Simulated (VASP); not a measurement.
# Zr(0001) in VASP, part 2 of 4

How does Zr(0001) behave as a surface?

VASP 6.6.1; PBE; plane waves and PAW (Zr_sv).

So far. Step 2 (Potential and states of the slab): The vacuum level lies 4.20 eV above the Fermi level at the upper face; both faces agree, as the slab has next to no dipole.

### 3. The slab in a field

A field across the slab, with the atoms held, gives the electronic response: the dipole changes linearly with the field, and the energy has a linear term from the slab's own dipole and a quadratic one from its polarisability.

Input file INCAR:

```
SYSTEM = Zr
PREC = Normal
ENCUT = 300
EDIFF = 1E-06
NELM = 120
ISMEAR = -1
SIGMA = 0.1
LREAL = .FALSE.
ALGO = Fast
GGA = PE
NBANDS = 44
LASPH = .TRUE.
LORBIT = 11
LWAVE = .FALSE.
LCHARG = .FALSE.
KPAR = 2
IDIPOL = 3
LDIPOL = .TRUE.
DIPOL = 0.5 0.5 0.5
EFIELD = -0.05
LVHAR = .TRUE.
```

Input file POSCAR:

```
Zr
1.0
    3.2300000000      0.0000000000      0.0000000000
    1.6150000000      2.7972620542      0.0000000000
    0.0000000000      0.0000000000     30.8634750000
Zr
6
Direct
    0.6666666667      0.6666666667      0.2916068265
    0.0000000000      0.0000000000      0.3749640959
    0.6666666667      0.6666666667      0.4583213653
    0.0000000000      0.0000000000      0.5416786347
    0.6666666667      0.6666666667      0.6250359041
    0.0000000000      0.0000000000      0.7083931735
```

Input file KPOINTS:

```
Automatic mesh
0
Gamma
18 18 1
0 0 0
```

PAW data sets: Zr_sv (PBE family, release 64).

Launch:

```console
$ mpirun -np 2 vasp_std
```

Log:

```text
[banner, memory and clock lines left out]
running    2 mpi-ranks, on    1 nodes
 distrk:  each k-point on    1 cores,    2 groups
 distr:  one band on    1 cores,    1 groups

 POSCAR found type information on POSCAR Zr
 POSCAR found :  1 types and       6 ions
 LDA part: xc-table for (Slater+PW92), standard interpolation
 POSCAR, INCAR and KPOINTS ok, starting setup
 FFT: planning ... GRIDC
 FFT: planning ... GRID_SOFT
 FFT: planning ... GRID
 WAVECAR not read
 entering main loop
       N       E                     dE             d eps       ncg     rms          rms(c)
DAV:   1     0.483224785357E+03    0.48322E+03   -0.32127E+04  4440   0.102E+03
DAV:   2     0.736732212141E+01   -0.47586E+03   -0.46624E+03  3712   0.348E+02
DAV:   3    -0.456843909083E+02   -0.53052E+02   -0.52034E+02  5272   0.661E+01
DAV:   4    -0.528705532579E+02   -0.71862E+01   -0.71357E+01  5448   0.272E+01
DAV:   5    -0.537269569449E+02   -0.85640E+00   -0.85468E+00  4944   0.682E+00    0.243E+01
RMM:   6    -0.957815901062E+02   -0.42055E+02   -0.80952E+01  4616   0.210E+01    0.157E+01
RMM:   7    -0.154909819757E+03   -0.59128E+02   -0.91172E+01  4775   0.203E+01    0.207E+01
RMM:   8    -0.725214663988E+02    0.82388E+02   -0.30557E+01  4793   0.129E+01    0.137E+01
RMM:   9    -0.560870558086E+02    0.16434E+02   -0.73086E+00  4437   0.663E+00    0.114E+01
RMM:  10    -0.600326979462E+02   -0.39456E+01   -0.40151E+00  5070   0.297E+00    0.138E+01
RMM:  11    -0.546812921166E+02    0.53514E+01   -0.27571E+00  4744   0.373E+00    0.852E+00
RMM:  12    -0.519556518337E+02    0.27256E+01   -0.15463E+00  4759   0.262E+00    0.746E+00
RMM:  13    -0.497107683031E+02    0.22449E+01   -0.16089E+00  4800   0.237E+00    0.377E+00
RMM:  14    -0.512518508054E+02   -0.15411E+01   -0.11535E+00  4752   0.268E+00    0.585E+00
RMM:  15    -0.506178493025E+02    0.63400E+00   -0.22099E-01  4867   0.969E-01    0.499E+00
RMM:  16    -0.495947627824E+02    0.10231E+01   -0.92949E-01  4824   0.172E+00    0.264E+00
RMM:  17    -0.494848145449E+02    0.10995E+00   -0.14831E-01  4926   0.918E-01    0.209E+00
RMM:  18    -0.493207396816E+02    0.16407E+00   -0.24425E-01  4864   0.103E+00    0.618E-01
RMM:  19    -0.493163971138E+02    0.43426E-02   -0.81293E-02  5632   0.552E-01    0.356E-01
RMM:  20    -0.493232398612E+02   -0.68427E-02   -0.30089E-02  5736   0.338E-01    0.376E-01
RMM:  21    -0.493200611002E+02    0.31788E-02   -0.28806E-02  5824   0.263E-01    0.130E-01
RMM:  22    -0.493206816083E+02   -0.62051E-03   -0.91023E-03  5896   0.206E-01    0.795E-02
RMM:  23    -0.493214051648E+02   -0.72356E-03   -0.84414E-03  5875   0.145E-01    0.385E-02
WARNING in EDDRMM: call to ZHEGV failed, returncode =   6  3     21
WARNING in EDDRMM: call to ZHEGV failed, returncode =   6  3     17
RMM:  24    -0.493218221032E+02   -0.41694E-03   -0.41476E-03  6064   0.109E-01    0.334E-02
WARNING in EDDRMM: call to ZHEGV failed, returncode =   8  4     12
RMM:  25    -0.493222380747E+02   -0.41597E-03   -0.36268E-03  5735   0.814E-02    0.291E-02
RMM:  26    -0.493225221252E+02   -0.28405E-03   -0.25991E-03  5597   0.639E-02    0.217E-02
WARNING in EDDRMM: call to ZHEGV failed, returncode =   8  4     17
RMM:  27    -0.493227762467E+02   -0.25412E-03   -0.23355E-03  5544   0.519E-02    0.125E-02
WARNING in EDDRMM: call to ZHEGV failed, returncode =   6  3     25
RMM:  28    -0.493229908767E+02   -0.21463E-03   -0.19677E-03  5432   0.415E-02    0.847E-03
WARNING in EDDRMM: call to ZHEGV failed, returncode =   8  4      7
RMM:  29    -0.493231939178E+02   -0.20304E-03   -0.18715E-03  5381   0.340E-02    0.466E-03
WARNING in EDDRMM: call to ZHEGV failed, returncode =   8  4     39
WARNING in EDDRMM: call to ZHEGV failed, returncode =   6  3      8
WARNING in EDDRMM: call to ZHEGV failed, returncode =   6  3     18
WARNING in EDDRMM: call to ZHEGV failed, returncode =   8  4     19
RMM:  30    -0.493233713618E+02   -0.17744E-03   -0.17036E-03  5153   0.269E-02    0.442E-03
WARNING in EDDRMM: call to ZHEGV failed, returncode =   6  3     23
RMM:  31    -0.493235467295E+02   -0.17537E-03   -0.17016E-03  4804   0.218E-02    0.555E-03
RMM:  32    -0.493237111642E+02   -0.16443E-03   -0.15808E-03  4648   0.180E-02    0.648E-03
WARNING in EDDRMM: call to ZHEGV failed, returncode =   6  3     25
RMM:  33    -0.493238720577E+02   -0.16089E-03   -0.15689E-03  4133   0.152E-02    0.749E-03
RMM:  34    -0.493240193301E+02   -0.14727E-03   -0.14482E-03  4047   0.130E-02    0.812E-03
RMM:  35    -0.493241648221E+02   -0.14549E-03   -0.14313E-03  3367   0.108E-02    0.959E-03
RMM:  36    -0.493242978129E+02   -0.13299E-03   -0.13185E-03  3501   0.971E-03    0.104E-02
WARNING in EDDRMM: call to ZHEGV failed, returncode =   8  4     41
RMM:  37    -0.493244285017E+02   -0.13069E-03   -0.12878E-03  2974   0.835E-03    0.118E-02
RMM:  38    -0.493245481350E+02   -0.11963E-03   -0.11820E-03  2870   0.755E-03    0.130E-02
RMM:  39    -0.493246648626E+02   -0.11673E-03   -0.11447E-03  2779   0.689E-03    0.143E-02
WARNING in EDDRMM: call to ZHEGV failed, returncode =   6  3     12
RMM:  40    -0.493247708484E+02   -0.10599E-03   -0.10452E-03  2667   0.640E-03    0.151E-02
RMM:  41    -0.493248722938E+02   -0.10145E-03   -0.10012E-03  2266   0.576E-03    0.164E-02
RMM:  42    -0.493249640627E+02   -0.91769E-04   -0.91060E-04  2002   0.531E-03    0.175E-02
RMM:  43    -0.493250504437E+02   -0.86381E-04   -0.86407E-04  1952   0.500E-03    0.184E-02
WARNING in EDDRMM: call to ZHEGV failed, returncode =   8  4     30
RMM:  44    -0.493251288943E+02   -0.78451E-04   -0.78487E-04  1814   0.474E-03    0.193E-02
RMM:  45    -0.493252029113E+02   -0.74017E-04   -0.74047E-04  1831   0.458E-03    0.201E-02
RMM:  46    -0.493252699094E+02   -0.66998E-04   -0.67227E-04  1752   0.440E-03    0.209E-02
WARNING in EDDRMM: call to ZHEGV failed, returncode =   8  4     35
WARNING in EDDRMM: call to ZHEGV failed, returncode =   6  3     30
RMM:  47    -0.493253337541E+02   -0.63845E-04   -0.63156E-04  1643   0.427E-03    0.218E-02
RMM:  48    -0.493253909564E+02   -0.57202E-04   -0.57360E-04  1584   0.414E-03    0.225E-02
RMM:  49    -0.493254442172E+02   -0.53261E-04   -0.53635E-04  1586   0.406E-03    0.231E-02
WARNING in EDDRMM: call to ZHEGV failed, returncode =   8  4     43
WARNING in EDDRMM: call to ZHEGV failed, returncode =   6  3     29
RMM:  50    -0.493254929766E+02   -0.48759E-04   -0.48789E-04  1558   0.398E-03    0.238E-02
RMM:  51    -0.493255380888E+02   -0.45112E-04   -0.45502E-04  1538   0.382E-03    0.242E-02
RMM:  52    -0.493255792664E+02   -0.41178E-04   -0.41389E-04  1356   0.368E-03    0.247E-02
RMM:  53    -0.493256177161E+02   -0.38450E-04   -0.38556E-04  1405   0.363E-03    0.252E-02
RMM:  54    -0.493256527647E+02   -0.35049E-04   -0.35159E-04  1370   0.354E-03    0.256E-02
RMM:  55    -0.493256853375E+02   -0.32573E-04   -0.32691E-04  1286   0.340E-03    0.261E-02
WARNING in EDDRMM: call to ZHEGV failed, returncode =   8  4     33
RMM:  56    -0.493257152997E+02   -0.29962E-04   -0.29869E-04  1302   0.341E-03    0.265E-02
RMM:  57    -0.493257429994E+02   -0.27700E-04   -0.27766E-04  1230   0.330E-03    0.268E-02
RMM:  58    -0.493257682987E+02   -0.25299E-04   -0.25388E-04  1212   0.320E-03    0.272E-02
RMM:  59    -0.493257917876E+02   -0.23489E-04   -0.23601E-04  1196   0.315E-03    0.275E-02
RMM:  60    -0.493258133233E+02   -0.21536E-04   -0.21619E-04  1178   0.306E-03    0.278E-02
WARNING in EDDRMM: call to ZHEGV failed, returncode =   8  4     42
WARNING in EDDRMM: call to ZHEGV failed, returncode =   6  3     44
RMM:  61    -0.493258342580E+02   -0.20935E-04   -0.20094E-04  1184   0.301E-03    0.282E-02
RMM:  62    -0.493258525081E+02   -0.18250E-04   -0.18418E-04  1126   0.296E-03    0.285E-02
WARNING in EDDRMM: call to ZHEGV failed, returncode =   8  4     44
RMM:  63    -0.493258695208E+02   -0.17013E-04   -0.17112E-04  1074   0.290E-03    0.287E-02
RMM:  64    -0.493258849783E+02   -0.15457E-04   -0.15715E-04  1120   0.288E-03    0.289E-02
WARNING in EDDRMM: call to ZHEGV failed, returncode =   6  3     35
WARNING in EDDRMM: call to ZHEGV failed, returncode =   6  3     34
RMM:  65    -0.493258994518E+02   -0.14474E-04   -0.14612E-04  1071   0.279E-03    0.291E-02
WARNING in EDDRMM: call to ZHEGV failed, returncode =   8  4     44
RMM:  66    -0.493259124592E+02   -0.13007E-04   -0.13420E-04  1066   0.275E-03    0.293E-02
RMM:  67    -0.493259247778E+02   -0.12319E-04   -0.12471E-04  1017   0.270E-03    0.295E-02
RMM:  68    -0.493259361650E+02   -0.11387E-04   -0.11481E-04  1040   0.266E-03    0.296E-02
WARNING in EDDRMM: call to ZHEGV failed, returncode =   8  4     38
RMM:  69    -0.493259462117E+02   -0.10047E-04   -0.10653E-04  1037   0.260E-03    0.298E-02
RMM:  70    -0.493259560231E+02   -0.98114E-05   -0.98280E-05   980   0.258E-03    0.299E-02
RMM:  71    -0.493259674557E+02   -0.11433E-04   -0.91895E-05  1194   0.260E-03    0.303E-02
RMM:  72    -0.493259749074E+02   -0.74517E-05   -0.84185E-05   933   0.242E-03    0.303E-02
RMM:  73    -0.493259807998E+02   -0.58924E-05   -0.78213E-05  1025   0.244E-03    0.302E-02
RMM:  74    -0.493259859714E+02   -0.51717E-05   -0.72129E-05  1252   0.255E-03    0.300E-02
RMM:  75    -0.493259933756E+02   -0.74041E-05   -0.67062E-05   868   0.233E-03    0.302E-02
WARNING in EDDRMM: call to ZHEGV failed, returncode =   8  4     43
RMM:  76    -0.493259854549E+02    0.79206E-05   -0.62579E-05  2581   0.421E-03    0.282E-02
RMM:  77    -0.493259869818E+02   -0.15269E-05   -0.57227E-05  1624   0.275E-03    0.276E-02
RMM:  78    -0.493259884764E+02   -0.14946E-05   -0.52473E-05  1494   0.267E-03    0.271E-02
WARNING in EDDRMM: call to ZHEGV failed, returncode =   6  3     41
RMM:  79    -0.493259928821E+02   -0.44057E-05   -0.49106E-05  1184   0.243E-03    0.271E-02
RMM:  80    -0.493259971812E+02   -0.42991E-05   -0.45046E-05  1157   0.238E-03    0.272E-02
RMM:  81    -0.493259962494E+02    0.93178E-06   -0.42715E-05  2010   0.299E-03    0.261E-02
RMM:  82    -0.493259999514E+02   -0.37020E-05   -0.38817E-05  1093   0.220E-03    0.262E-02
RMM:  83    -0.493260030466E+02   -0.30952E-05   -0.36580E-05  1094   0.215E-03    0.262E-02
RMM:  84    -0.493260083843E+02   -0.53376E-05   -0.33893E-05  1380   0.226E-03    0.266E-02
RMM:  85    -0.493260117500E+02   -0.33657E-05   -0.31907E-05  1677   0.242E-03    0.265E-02
RMM:  86    -0.493260127270E+02   -0.97705E-06   -0.29422E-05  1398   0.230E-03    0.261E-02
RMM:  87    -0.493260154645E+02   -0.27374E-05   -0.27661E-05   971   0.198E-03    0.262E-02
RMM:  88    -0.493260182093E+02   -0.27448E-05   -0.25487E-05   890   0.192E-03    0.262E-02
RMM:  89    -0.493260205959E+02   -0.23866E-05   -0.23968E-05   810   0.187E-03    0.263E-02
RMM:  90    -0.493260233600E+02   -0.27641E-05   -0.22286E-05   874   0.193E-03    0.264E-02
RMM:  91    -0.493260267981E+02   -0.34381E-05   -0.21729E-05  2061   0.333E-03    0.262E-02
RMM:  92    -0.493260279701E+02   -0.11721E-05   -0.19579E-05  1070   0.196E-03    0.262E-02
RMM:  93    -0.493260265039E+02    0.14663E-05   -0.18598E-05  1372   0.214E-03    0.257E-02
RMM:  94    -0.493260252960E+02    0.12079E-05   -0.17046E-05  1290   0.212E-03    0.252E-02
RMM:  95    -0.493260256001E+02   -0.30416E-06   -0.16343E-05  1153   0.198E-03    0.249E-02
RMM:  96    -0.493260252118E+02    0.38834E-06   -0.15057E-05  1350   0.215E-03    0.245E-02
RMM:  97    -0.493260258375E+02   -0.62568E-06   -0.14382E-05  1033   0.191E-03    0.244E-02
WARNING in EDDRMM: call to ZHEGV failed, returncode =   8  4     44
RMM:  98    -0.493260257477E+02    0.89802E-07   -0.13218E-05  1075   0.196E-03    0.242E-02
RMM:  99    -0.493260247534E+02    0.99425E-06   -0.12690E-05  1388   0.214E-03    0.238E-02
RMM: 100    -0.493260243824E+02    0.37107E-06   -0.11762E-05  1215   0.200E-03    0.236E-02
RMM: 101    -0.493260178134E+02    0.65690E-05   -0.12243E-05  2121   0.287E-03    0.221E-02
RMM: 102    -0.493260142779E+02    0.35355E-05   -0.11078E-05  1704   0.244E-03    0.212E-02
WARNING in EDDRMM: call to ZHEGV failed, returncode =   8  4     43
RMM: 103    -0.493260132536E+02    0.10242E-05   -0.10042E-05  1383   0.225E-03    0.208E-02
RMM: 104    -0.493260127493E+02    0.50436E-06   -0.93228E-06  1304   0.212E-03
   1 F= -.49326013E+02 E0= -.49177454E+02  d E =-.297117E+00
```

It took 5.8 min on 2 MPI ranks of AMD EPYC 7R43, shared host; peak memory 0.46 GiB.

From OUTCAR (step 3):

```text
 Found     37 irreducible k-points:

   k-points           NKPTS =     37   k-points in BZ     NKDIM =     37   number of bands    NBANDS=     44

   NELECT =      72.0000    total number of electrons

 dipolmoment           0.000000      0.000000     -0.046335 electrons x Angstroem

 E-fermi :   2.5124

 k-point     1 :       0.0000    0.0000    0.0000
  band No.  band energies     occupation
    ...
     28      -1.0461      2.00000
     29      -0.6101      2.00000
     30      -0.4716      2.00000
     31       2.3920      1.53860
     32       2.4815      1.15337
     33       2.7607      0.15421
     34       3.0309      0.01115
     35       3.2187      0.00171
     36       3.2873      0.00086
     37       3.2873      0.00086
    ...

 k-point     2 :       0.0556    0.0000    0.0000
  band No.  band energies     occupation
    ...
     28      -0.9629      2.00000
     29      -0.5248      2.00000
     30      -0.3895      2.00000
     31       2.3590      1.64516
     32       2.4596      1.25808
     33       2.6681      0.34831
     34       2.9135      0.03559
     35       3.1161      0.00477
     36       3.1475      0.00349
     37       3.2214      0.00167
    ...

  Total       -2.5505686     -2.5505686     -1.9880783      0.0000000      0.0000000      0.0000000
  in kB      -14.6543677    -14.6543677    -11.4225629      0.0000000      0.0000000      0.0000000
  external PRESSURE =     -13.5770995 kB  Pullay stress =       0.0000000 kB

 POSITION                                       TOTAL-FORCE (eV/Angst)
 -----------------------------------------------------------------------------------
      3.23000      1.86484      9.00000        -0.000000      0.000000      0.399747
      0.00000      0.00000     11.57269        -0.000000     -0.000000     -0.537385
      3.23000      1.86484     14.14539        -0.000000      0.000000     -0.011922
      0.00000      0.00000     16.71809        -0.000000      0.000000      0.004773
      3.23000      1.86484     19.29078        -0.000000     -0.000000      0.540348
      0.00000      0.00000     21.86348         0.000000      0.000000     -0.395561
 -----------------------------------------------------------------------------------
    total drift:                               -0.000001     -0.000000      0.006996

  FREE ENERGIE OF THE ION-ELECTRON SYSTEM (eV)
  ---------------------------------------------------
  free  energy   TOTEN  =       -49.3260127493 eV

  energy  without entropy=      -49.0288956577  energy(sigma->0) =      -49.17745420

 vacuum level on the upper side and lower side of the slab         6.975         6.403

 total charge
# of ion       s       p       d       tot
------------------------------------------
    1        2.232   5.926   1.611   9.770
    2        2.227   5.957   1.621   9.805
    3        2.230   5.954   1.636   9.819
    4        2.230   5.954   1.635   9.819
    5        2.227   5.957   1.620   9.804
    6        2.232   5.927   1.614   9.773
--------------------------------------------------
tot         13.378  35.675   9.738  58.790

[... 8 parts as in an earlier step ...]

[... 5 further parts left out ...]
```

Numbers from this step:

* electronic steps: 104
* free energy (TOTEN): -49.33 eV
* Fermi energy: 2.512 eV
* dipole moment: 0, 0, -0.04634 e·Å

The planar average of the electrostatic potential oscillates, so the rows of the table below give means over windows of 2.59 Å about each position, cut where the curve ends. Its maxima inside the range that stand out by 2 % of the span (Å: eV): 10.3: -0.0681, 12.9: -0.271, 15.4: -0.353, 18.0: -0.267, 20.6: -0.0683. Its minima: 9.0: -18.4, 11.6: -18.3, 14.1: -18.2, 16.8: -18.2, 19.3: -18.3, 21.8: -18.4.

Zero at the Fermi level. Planar average of the electrostatic potential against height; means over each step:

```csv
height (Å),planar average of the electrostatic potential (eV)
1.29,3.95
3.88,4.06
6.47,3.45
9.06,-8.99
11.65,-8.87
14.24,-8.93
16.84,-8.92
19.42,-8.85
22.02,-8.89
24.60,3.72
27.20,4.30
29.78,4.41
```

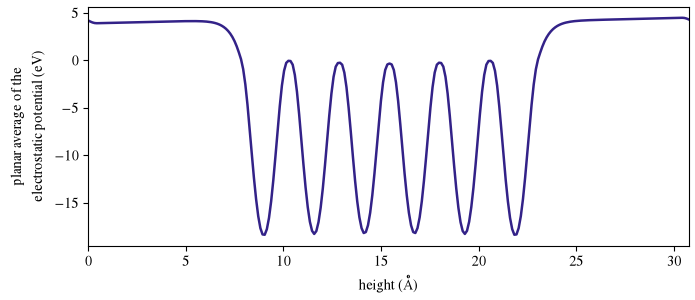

Planar average of the electrostatic potential, plotted against height.

Force by atom:

```csv
atom,x (eV/Å),y (eV/Å),z (eV/Å),size
Zr1,0.000,0.000,0.400,0.400
Zr2,0.000,0.000,-0.537,0.537
Zr3,0.000,0.000,-0.012,0.012
Zr4,0.000,0.000,0.005,0.005
Zr5,0.000,0.000,0.540,0.540
Zr6,0.000,0.000,-0.396,0.396
```

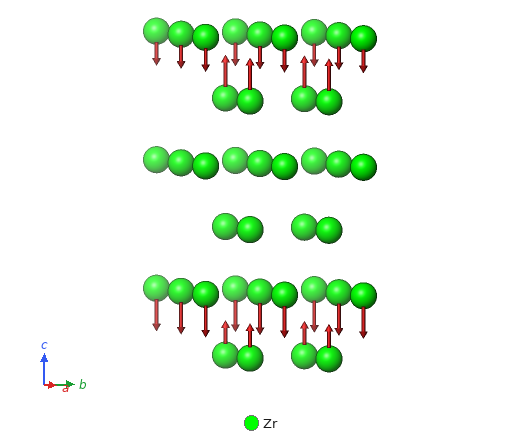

Force as arrows, the longest 0.540 eV/Å. 2×2×1 cells are drawn. Some periodic images of atoms are drawn too.

VASP counts the dipole in electrons times Å, so a positive number points the physical dipole along −c. A positive EFIELD is likewise a physical field along −c.

Energy at zero smearing: -49.17745 eV.

(Continued in part 3 of 4.)

[Lines on the potential files, build, host, timing and source positions are cut from VASP's logs without a mark.]

[Logs are printed without paths, hosts, clocks, repeated set-up lines and the standing remarks that a program may print on its own settings, such as how far it seeks lower states.]

[Hosts, paths, dates, database ids (printed as entryN), source tags and the programs' standing remarks are cut or masked in the printed files.]

[Runs that stopped without an error message from VASP are left out.]

[In band tables of VASP the shares of atoms and orbitals are scaled to a sum of 1 inside the atoms' spheres.]
